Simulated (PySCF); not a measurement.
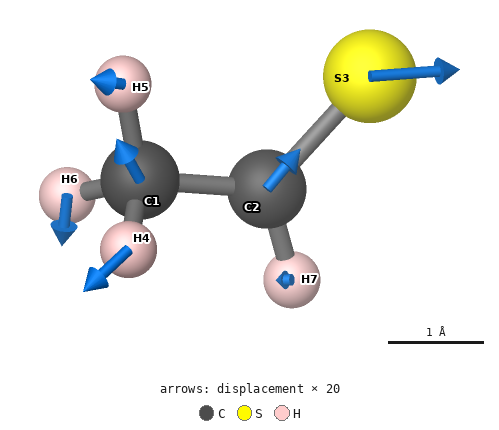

A relaxation of C₂H₄S. The starting structure is drawn; blue arrows show the displacements, magnified 20 times. The two geometries are superimposed by the best rigid fit.

A ball-and-stick model, seen at a tilt.

The start comes from GFN2-xTB. Its atoms were then displaced at random by about 0.01 Å.

Theory: PySCF 2.14.0, density-fitted response routines, PBE0-D3(BJ)/def2-SVP geometry optimisation, gas phase. 

### Which element moves most?

Sulfur: up to 0.051 Å, against 0.035 Å for hydrogen.

### What did the optimiser do to the structure, and how much energy did it gain?

The energy falls by 6.49 kJ/mol in 4 geometry steps. S3 moves most after the best rigid fit: 0.051 Å. Largest moves by element: S 0.051 Å, H 0.035 Å, C 0.030 Å. Among the contacts that change: C1–C2 1.451 → 1.486 Å, C1–H4 1.075 → 1.104 Å, C1–H6 1.082 → 1.104 Å, C1–H5 1.116 → 1.098 Å. Bond angles that change, for instance: H5–C1–H6 107.1° → 109.7°, H4–C1–H6 108.4° → 106.0°.

The PBE0-D3(BJ)/def2-SVP geometry optimisation behind this (7 atoms in its input) took 14 s (wall time) on one thread of Intel Xeon at 2.5 GHz, with a peak memory of 0.3 GiB. The host was shared, so the time is rough.
